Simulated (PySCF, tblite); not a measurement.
# CHNO: protonation, NMR shifts

What do calculations give for the protonation, NMR shifts of CHNO (`N=C=O`)?

Computed with tblite 0.8.0 and PySCF 2.14.0 and routines of our own; the level stands in each step. Atoms count from 0.

## 1. The starting structure

4 atoms, charge 0, multiplicity 1; geometry from: start built from the parent or by distance geometry.

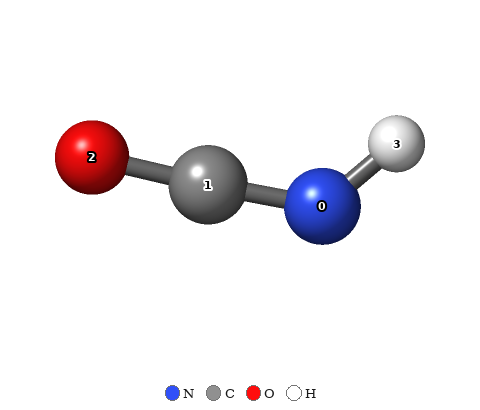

The starting geometry (nitrogen blue, carbon grey, oxygen red, hydrogen white).

## 2. Geometry optimisation with GFN2-xTB

What the job is given:

```
{"job": {"kind": "relax", "xc": "GFN2-xTB", "basis": "xTB"}, "charge": 0, "multiplicity": 1}
N     -0.726100     0.303100    -0.168400
C      0.443300     0.098300    -0.465000
O      1.645400    -0.150800    -0.725800
H     -1.342200    -0.241000     0.441800
```

Run with:

```
OMP_NUM_THREADS=1 python redox_run.py task.json out
```

The driver reads the jobs from task.json and runs them one after another.

Standard output:

```text
step      E/eV     max force
  0    -261.67051    7.834
  1    -261.63547   15.628
  2    -262.09099    6.421
  3    -262.15309    3.389
  4    -262.23780    0.931
  5    -262.25034    0.505
  6    -262.26409    0.596
  7    -262.26946    0.396
  8    -262.27238    0.234
  9    -262.27717    0.358
 10    -262.28079    0.396
 11    -262.28264    0.230
 12    -262.28300    0.040
 13    -262.28301    0.005
```

The steps of the relaxation: (the energy doesn't fall at every step)

```csv
step,energy from step 0 (eV),largest force (eV/Å)
0,0.0000,7.8344
1,0.0350,15.6282
2,-0.4205,6.4212
3,-0.4826,3.3887
4,-0.5673,0.9312
5,-0.5798,0.5051
6,-0.5936,0.5963
7,-0.5990,0.3956
8,-0.6019,0.2342
9,-0.6067,0.3582
10,-0.6103,0.3962
11,-0.6121,0.2297
12,-0.6125,0.0397
13,-0.6125,0.0047
```

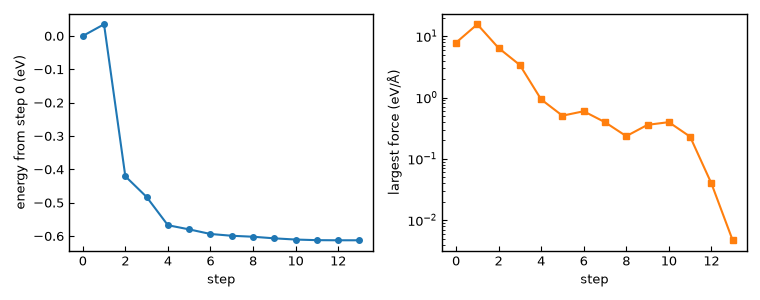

Energy and largest force along the relaxation.

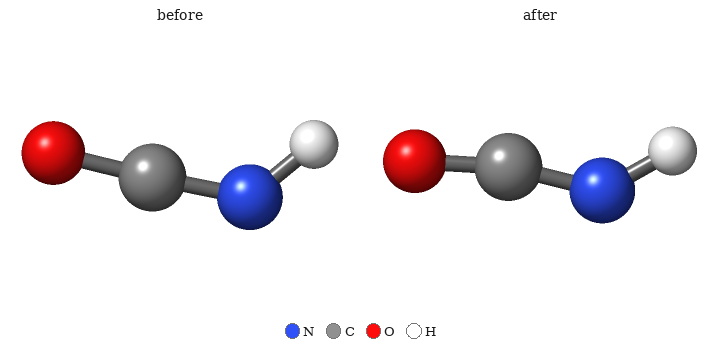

Before and after, at one scale.

Distances of close pairs at the start and the end, largest changes first:

```csv
bond,before (Å),after (Å),change (Å)
C1–O2,1.255,1.154,-0.101
N0–C1,1.224,1.191,-0.033
N0–H3,1.024,0.993,-0.031
```

The final coordinates are the input of the step that follows.

## 3. Harmonic vibrations with GFN2-xTB

What the job is given:

```
{"job": {"kind": "ir", "xc": "GFN2-xTB", "basis": "xTB"}, "charge": 0, "multiplicity": 1}
N     -0.657948     0.239691    -0.151031
C      0.480741    -0.002134    -0.401880
O      1.574244    -0.061764    -0.765591
H     -1.376569    -0.166248     0.401154
```

Standard output:

```text
mode    cm-1     km/mol
  1     528.1     23.03
  2     553.7      3.05
  3     685.5    262.01
  4    1405.0      5.60
  5    2511.7    968.90
  6    3637.6     91.45
ZPE 55.755  H(298)-E 67.029  G(298)-E -4.019 kJ/mol  S 238.30 J/(mol K)
```

The strongest bands and the atoms that carry them (share of the mass-weighted mode):

```csv
cm⁻¹,km/mol,atoms
528,23.0,"C1 59 %, H3 20 %, O2 15 %"
554,3.0,"C1 60 %, H3 22 %, O2 14 %"
686,262.0,"H3 69 %, N0 18 %, C1 12 %"
1405,5.6,"O2 48 %, N0 47 %"
2512,968.9,"C1 72 %, O2 14 %, N0 13 %"
3638,91.5,H3 92 %
```

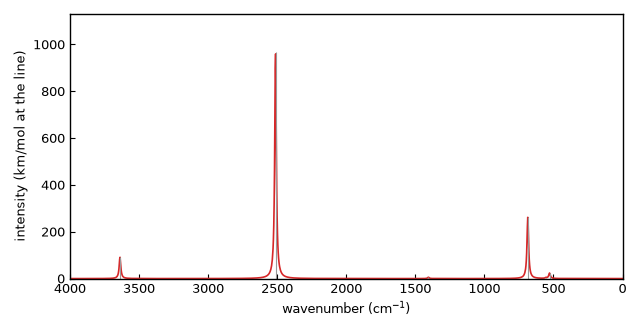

The infrared spectrum from these modes, unscaled. Lines are broadened to a width of 14 cm⁻¹ (Lorentzian).

## 4. Geometry optimisation at PBE0-D3(BJ)/def2-SVP

What the job is given:

```
{"job": {"xc": "PBE0", "basis": "def2-SVP", "d3": "d3bj", "grid": 1, "kind": "geom"}, "charge": 0, "multiplicity": 1}
N     -0.657948     0.239691    -0.151031
C      0.480741    -0.002134    -0.401880
O      1.574244    -0.061764    -0.765591
H     -1.376569    -0.166248     0.401154
```

Standard output:

```text
step   0  E = -168.37000825  max force = 0.028373
step   1  E = -168.37156112  max force = 0.002416
step   2  E = -168.37167436  max force = 0.002330
step   3  E = -168.37169313  max force = 0.000192
step   4  E = -168.37169379  max force = 0.000086
optimisation converged
```

Run time: 2.9 s. Hardware: 1 thread of Intel Xeon Platinum 8488C, shared host.

Relaxation path:

```csv
step,energy from step 0 (eV),largest force component (eV/Å)
0,0.0000,1.4590
1,-0.0423,0.1242
2,-0.0453,0.1198
3,-0.0458,0.0099
4,-0.0459,0.0044
```

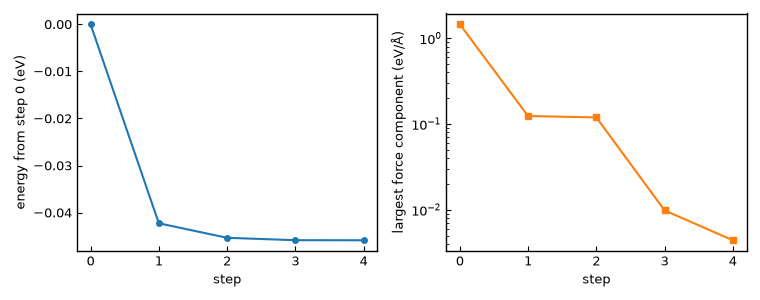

Energy and largest force along the relaxation.

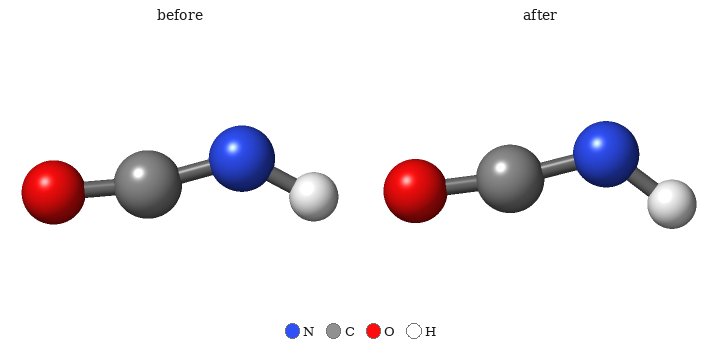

The geometry before (left) and after (right).

Close pairs (by a distance rule), those that changed most:

```csv
bond,before (Å),after (Å),change (Å)
N0–C1,1.191,1.210,+0.020
N0–H3,0.993,1.009,+0.016
C1–O2,1.154,1.165,+0.011
```

The next job starts from the end point, and lists it.

```csv
at the end point,value
point group (found at 0.08 Å tolerance),Cs
"rotational constants (GHz, main isotopes)","955.0, 11.069, 10.942"
dipole moment (D),2.27
```

## 5. Harmonic vibrations (CHNO): PBE0-D3(BJ)/def2-SVP

What the job is given:

```
{"job": {"xc": "PBE0", "basis": "def2-SVP", "d3": "d3bj", "grid": 2, "kind": "hessian"}, "charge": 0, "multiplicity": 1}
N     -0.697473     0.274608    -0.163484
C      0.461776     0.047387    -0.427423
O      1.572898    -0.053180    -0.762157
H     -1.316762    -0.253458     0.432156
```

Standard output:

```text
coarse grid: 3856 points
cycle   1  E = -168.2555634088  dE =  5.383e-01  |g| = 6.798e-01  |ddm| = 2.393e+00
cycle   2  E = -168.0073102624  dE =  2.483e-01  |g| = 1.341e+00  |ddm| = 1.285e+00
cycle   3  E = -168.3317381382  dE = -3.244e-01  |g| = 2.501e-01  |ddm| = 9.338e-01
cycle   4  E = -168.3447875316  dE = -1.305e-02  |g| = 6.226e-02  |ddm| = 2.121e-01
cycle   5  E = -168.3456379454  dE = -8.504e-04  |g| = 9.688e-03  |ddm| = 5.153e-02
cycle   6  E = -168.3456602380  dE = -2.229e-05  |g| = 1.743e-03  |ddm| = 9.927e-03
cycle   7  E = -168.3456609059  dE = -6.679e-07  |g| = 1.808e-04  |ddm| = 1.384e-03
final grid: 38784 points
cycle   8  E = -168.3716907056  dE =  8.048e-06  |g| = 1.028e-02  |ddm| = 1.371e-02
cycle   9  E = -168.3715997244  dE =  9.098e-05  |g| = 2.349e-02  |ddm| = 2.147e-02
cycle  10  E = -168.3717110370  dE = -1.113e-04  |g| = 1.129e-03  |ddm| = 1.580e-02
cycle  11  E = -168.3717113446  dE = -3.076e-07  |g| = 2.419e-04  |ddm| = 9.700e-04
cycle  12  E = -168.3717113554  dE = -1.076e-08  |g| = 3.899e-05  |ddm| = 1.826e-04
cycle  13  E = -168.3717113557  dE = -3.357e-10  |g| = 1.122e-05  |ddm| = 3.973e-05
cycle  14  E = -168.3717113558  dE = -3.035e-11  |g| = 1.127e-06  |ddm| = 9.159e-06
converged SCF energy = -168.3717113558

mode    cm-1
  1     542.5
  2     630.9
  3     711.5
  4    1380.4
  5    2434.2
  6    3754.8
ZPE 56.549  H(298)-E 67.658  G(298)-E -3.537 kJ/mol  S 238.79 J/(mol K)
```

Wall time 10 s (1 thread of Intel Xeon Platinum 8488C, shared host); peak memory 0.59 GiB.

Zero-point energy 56.55 kJ/mol (xTB gave 55.76).

## 6. Single point (CHNO): wB97X-D3(BJ)/def2-TZVP

Geometry: PBE0-D3(BJ)/def2-SVP.

What the job is given:

```
{"job": {"kind": "sp", "xc": "wB97X", "basis": "def2-TZVP", "d3": "d3bj", "grid": 2}, "charge": 0, "multiplicity": 1}
N     -0.697473     0.274608    -0.163484
C      0.461776     0.047387    -0.427423
O      1.572898    -0.053180    -0.762157
H     -1.316762    -0.253458     0.432156
```

Standard output:

```text
coarse grid: 3856 points
cycle   1  E = -168.6926484461  dE =  5.586e-01  |g| = 7.149e-01  |ddm| = 1.778e+00
cycle   2  E = -168.6404089870  dE =  5.224e-02  |g| = 9.626e-01  |ddm| = 7.176e-01
cycle   3  E = -168.7916834575  dE = -1.513e-01  |g| = 1.032e-01  |ddm| = 4.072e-01
cycle   4  E = -168.7933547375  dE = -1.671e-03  |g| = 4.528e-02  |ddm| = 6.434e-02
cycle   5  E = -168.7937662490  dE = -4.115e-04  |g| = 5.673e-03  |ddm| = 2.627e-02
cycle   6  E = -168.7937778796  dE = -1.163e-05  |g| = 1.065e-03  |ddm| = 7.581e-03
cycle   7  E = -168.7937789753  dE = -1.096e-06  |g| = 3.727e-04  |ddm| = 2.800e-03
final grid: 38784 points
cycle   8  E = -168.7905264508  dE = -1.559e-05  |g| = 4.418e-03  |ddm| = 2.691e-02
cycle   9  E = -168.7905231827  dE =  3.268e-06  |g| = 6.216e-03  |ddm| = 4.175e-03
cycle  10  E = -168.7905295915  dE = -6.409e-06  |g| = 2.786e-04  |ddm| = 2.599e-03
cycle  11  E = -168.7905296064  dE = -1.490e-08  |g| = 1.943e-04  |ddm| = 2.401e-04
cycle  12  E = -168.7905296139  dE = -7.518e-09  |g| = 3.353e-05  |ddm| = 1.067e-04
converged SCF energy = -168.7905296139
```

Wall time 1.5 s (1 thread of Intel Xeon Platinum 8488C, shared host).

## 7. Relaxing the molecule with GFN2-xTB

This step treats CH₂NO+, `[NH2+]=C=O`.

What the job is given:

```
{"job": {"kind": "relax", "xc": "GFN2-xTB", "basis": "xTB"}, "charge": 1, "multiplicity": 1}
N     -0.681200     0.268500    -0.168800
C      0.451000     0.056000    -0.450400
O      1.590300    -0.060800    -0.759000
H     -1.319300    -0.238800     0.411600
H     -0.973400     0.061200    -1.133600
```

Standard output:

```text
step      E/eV     max force
  0    -261.41199   13.635
  1    -256.16401   67.131
  2    -261.83378    4.950
  3    -262.05042    5.278
  4    -262.20119    1.727
  5    -262.34825    2.558
  6    -262.41812    3.076
  7    -262.55516    1.625
  8    -262.59153    0.898
  9    -262.60879    1.399
 10    -262.62014    1.266
 11    -262.62996    0.298
 12    -262.63212    0.191
 13    -262.63398    0.355
 14    -262.63690    0.459
 15    -262.63865    0.339
 16    -262.63940    0.144
 17    -262.63974    0.087
 18    -262.63995    0.105
 19    -262.64008    0.069
 20    -262.64010    0.019
 21    -262.64011    0.005
```

Along the way: (the energy doesn't fall at every step)

```csv
step,energy from step 0 (eV),largest force (eV/Å)
0,0.0000,13.6349
1,5.2480,67.1305
2,-0.4218,4.9500
3,-0.6384,5.2776
4,-0.7892,1.7270
5,-0.9363,2.5584
6,-1.0061,3.0761
7,-1.1432,1.6255
8,-1.1795,0.8984
9,-1.1968,1.3992
10,-1.2081,1.2658
11,-1.2180,0.2981
12,-1.2201,0.1911
13,-1.2220,0.3553
14,-1.2249,0.4586
15,-1.2267,0.3386
16,-1.2274,0.1444
17,-1.2278,0.0870
18,-1.2280,0.1053
19,-1.2281,0.0693
20,-1.2281,0.0195
21,-1.2281,0.0046
```

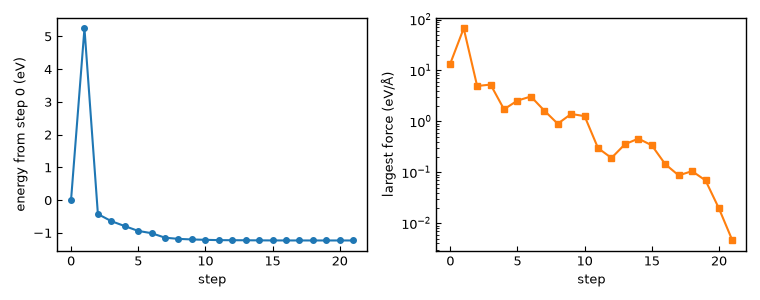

Energy and force, step by step.

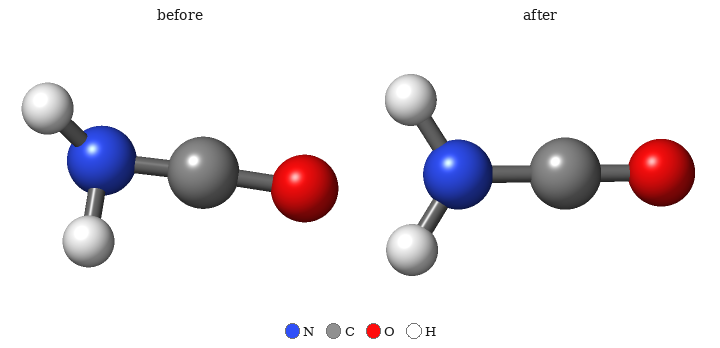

The geometry before (left) and after (right).

Distances of close pairs at the start and the end, largest changes first:

```csv
bond,before (Å),after (Å),change (Å)
C1–O2,1.186,1.119,-0.067
N0–C1,1.186,1.249,+0.064
N0–H3,1.001,1.024,+0.024
N0–H4,1.029,1.024,-0.005
```

The end geometry stands in the next job.

## 8. Infrared spectrum with GFN2-xTB

What the job is given:

```
{"job": {"kind": "ir", "xc": "GFN2-xTB", "basis": "xTB"}, "charge": 1, "multiplicity": 1}
N     -0.690964     0.024723    -0.378492
C      0.554121     0.006271    -0.480978
O      1.669442    -0.010582    -0.572751
H     -1.165052    -0.126343     0.516978
H     -1.300004     0.192054    -1.185019
```

Standard output:

```text
mode    cm-1     km/mol
  1     457.9      1.67
  2     525.1    120.30
  3     605.8    309.36
  4     915.5     63.17
  5    1216.4     83.58
  6    1362.0    148.97
  7    2480.0    835.41
  8    3239.0    339.59
  9    3241.3    330.27
ZPE 83.995  H(298)-E 95.737  G(298)-E 23.799 kJ/mol  S 241.28 J/(mol K)
```

Which atoms move in the most intense modes:

```csv
cm⁻¹,km/mol,atoms
525,120.3,"C1 67 %, N0 18 %, O2 13 %"
606,309.4,"H3 40 %, H4 40 %"
916,63.2,"H4 27 %, H3 27 %, C1 24 %, N0 20 %"
1216,83.6,"H3 37 %, H4 37 %, O2 17 %"
1362,149.0,"N0 51 %, O2 22 %, H3 13 %, H4 13 %"
2480,835.4,"C1 70 %, O2 25 %"
3239,339.6,"H3 49 %, H4 42 %"
3241,330.3,"H4 51 %, H3 45 %"
```

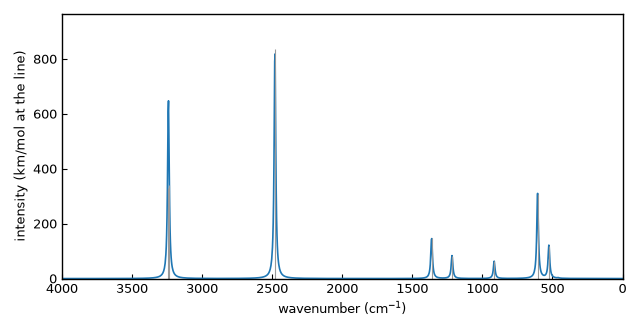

The infrared spectrum from these modes, unscaled. Lines are broadened to a width of 14 cm⁻¹ (Lorentzian).

## 9. Geometry optimisation at PBE0-D3(BJ)/def2-SVP

This step treats CH2NO+, `[NH2+]=C=O`.

What the job is given:

```
{"job": {"xc": "PBE0", "basis": "def2-SVP", "d3": "d3bj", "grid": 1, "kind": "geom"}, "charge": 1, "multiplicity": 1}
N     -0.690964     0.024723    -0.378492
C      0.554121     0.006271    -0.480978
O      1.669442    -0.010582    -0.572751
H     -1.165052    -0.126343     0.516978
H     -1.300004     0.192054    -1.185019
```

Standard output:

```text
step   0  E = -168.66005817  max force = 0.029463
step   1  E = -168.66089105  max force = 0.002335
step   2  E = -168.66091923  max force = 0.000420
step   3  E = -168.66091968  max force = 0.000027
optimisation converged
```

Wall time 2.7 s (1 thread of Intel Xeon Platinum 8488C, shared host).

Along the way:

```csv
step,energy from step 0 (eV),largest force component (eV/Å)
0,0.0000,1.5150
1,-0.0227,0.1201
2,-0.0234,0.0216
3,-0.0234,0.0014
```

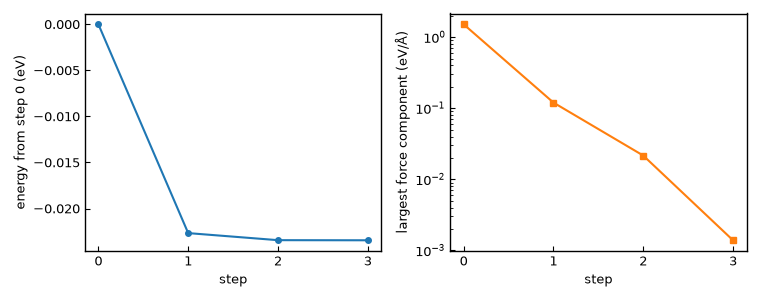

Energy and largest force along the relaxation.

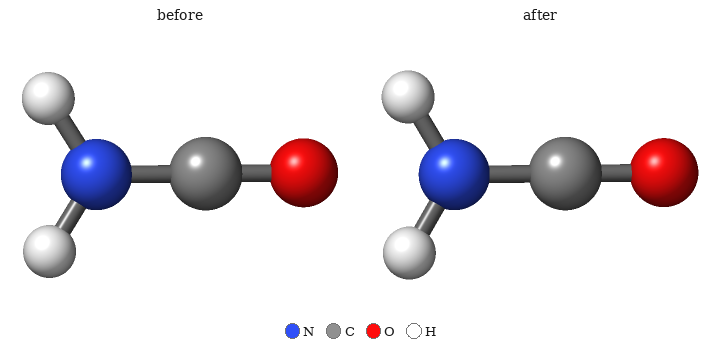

Before and after, at one scale.

Distances of close pairs at the start and the end, largest changes first:

```csv
bond,before (Å),after (Å),change (Å)
N0–C1,1.249,1.269,+0.019
C1–O2,1.119,1.127,+0.008
N0–H4,1.024,1.028,+0.004
N0–H3,1.024,1.028,+0.004
```

The final coordinates are the input of the step that follows.

```csv
at the end point,value
point group (found at 0.08 Å tolerance),C2v
"rotational constants (GHz, main isotopes)","319.4, 10.301, 9.979"
```

## 10. Harmonic vibrations (CH₂NO+, [NH2+]=C=O): PBE0-D3(BJ)/def2-SVP

What the job is given:

```
{"job": {"xc": "PBE0", "basis": "def2-SVP", "d3": "d3bj", "grid": 2, "kind": "hessian"}, "charge": 1, "multiplicity": 1}
N     -0.709000     0.025547    -0.377959
C      0.555248     0.005171    -0.481450
O      1.678460    -0.013017    -0.573298
H     -1.159998    -0.128326     0.532912
H     -1.297074     0.196741    -1.203570
```

Standard output:

```text
coarse grid: 4480 points
cycle   1  E = -168.5242026468  dE =  9.478e-01  |g| = 7.019e-01  |ddm| = 2.483e+00
cycle   2  E = -168.0037080191  dE =  5.205e-01  |g| = 1.798e+00  |ddm| = 1.510e+00
cycle   3  E = -168.6326675505  dE = -6.290e-01  |g| = 1.197e-01  |ddm| = 1.078e+00
cycle   4  E = -168.6347426658  dE = -2.075e-03  |g| = 6.966e-02  |ddm| = 1.317e-01
cycle   5  E = -168.6357931711  dE = -1.051e-03  |g| = 9.005e-03  |ddm| = 4.950e-02
cycle   6  E = -168.6358078642  dE = -1.469e-05  |g| = 1.747e-03  |ddm| = 6.781e-03
cycle   7  E = -168.6358085865  dE = -7.223e-07  |g| = 4.121e-04  |ddm| = 1.549e-03
final grid: 44152 points
cycle   8  E = -168.6608958869  dE =  8.870e-06  |g| = 1.218e-02  |ddm| = 1.502e-02
cycle   9  E = -168.6607740997  dE =  1.218e-04  |g| = 2.789e-02  |ddm| = 2.308e-02
cycle  10  E = -168.6609243290  dE = -1.502e-04  |g| = 8.103e-04  |ddm| = 1.637e-02
cycle  11  E = -168.6609244472  dE = -1.182e-07  |g| = 1.494e-04  |ddm| = 5.461e-04
cycle  12  E = -168.6609244525  dE = -5.326e-09  |g| = 6.329e-05  |ddm| = 1.837e-04
cycle  13  E = -168.6609244535  dE = -9.339e-10  |g| = 1.338e-05  |ddm| = 5.214e-05
cycle  14  E = -168.6609244535  dE = -4.098e-11  |g| = 6.588e-07  |ddm| = 1.023e-05
converged SCF energy = -168.6609244535

mode    cm-1
  1     459.0
  2     525.0
  3     580.6
  4    1073.4
  5    1254.1
  6    1520.7
  7    2499.1
  8    3454.4
  9    3561.5
ZPE 89.287  H(298)-E 100.986  G(298)-E 28.996 kJ/mol  S 241.46 J/(mol K)
```

It took 15 s on 1 thread of Intel Xeon Platinum 8488C, shared host; peak memory 0.72 GiB.

Zero-point energy 89.29 kJ/mol (xTB gave 84.00).

## 11. Single point (CH2NO+, [NH2+]=C=O): wB97X-D3(BJ)/def2-TZVP

Geometry: PBE0-D3(BJ)/def2-SVP.

What the job is given:

```
{"job": {"kind": "sp", "xc": "wB97X", "basis": "def2-TZVP", "d3": "d3bj", "grid": 2}, "charge": 1, "multiplicity": 1}
N     -0.709000     0.025547    -0.377959
C      0.555248     0.005171    -0.481450
O      1.678460    -0.013017    -0.573298
H     -1.159998    -0.128326     0.532912
H     -1.297074     0.196741    -1.203570
```

Standard output:

```text
coarse grid: 4480 points
cycle   1  E = -168.9386430531  dE =  1.028e+00  |g| = 7.827e-01  |ddm| = 1.832e+00
cycle   2  E = -168.7998188948  dE =  1.388e-01  |g| = 1.286e+00  |ddm| = 9.183e-01
cycle   3  E = -169.0826008970  dE = -2.828e-01  |g| = 8.160e-02  |ddm| = 5.153e-01
cycle   4  E = -169.0837014873  dE = -1.101e-03  |g| = 3.053e-02  |ddm| = 6.380e-02
cycle   5  E = -169.0838986697  dE = -1.972e-04  |g| = 1.104e-02  |ddm| = 2.743e-02
cycle   6  E = -169.0839241406  dE = -2.547e-05  |g| = 2.630e-03  |ddm| = 6.191e-03
cycle   7  E = -169.0839282316  dE = -4.091e-06  |g| = 8.832e-04  |ddm| = 3.484e-03
final grid: 44152 points
cycle   8  E = -169.0798527498  dE = -2.073e-05  |g| = 5.451e-03  |ddm| = 2.220e-02
cycle   9  E = -169.0798472006  dE =  5.549e-06  |g| = 8.043e-03  |ddm| = 4.874e-03
cycle  10  E = -169.0798577360  dE = -1.054e-05  |g| = 2.482e-04  |ddm| = 3.095e-03
cycle  11  E = -169.0798577548  dE = -1.885e-08  |g| = 1.428e-04  |ddm| = 2.267e-04
cycle  12  E = -169.0798577594  dE = -4.635e-09  |g| = 4.714e-05  |ddm| = 9.363e-05
converged SCF energy = -169.0798577594
```

It took 1.7 s on 1 thread of Intel Xeon Platinum 8488C, shared host.

(Continued in part 2 of 2.)
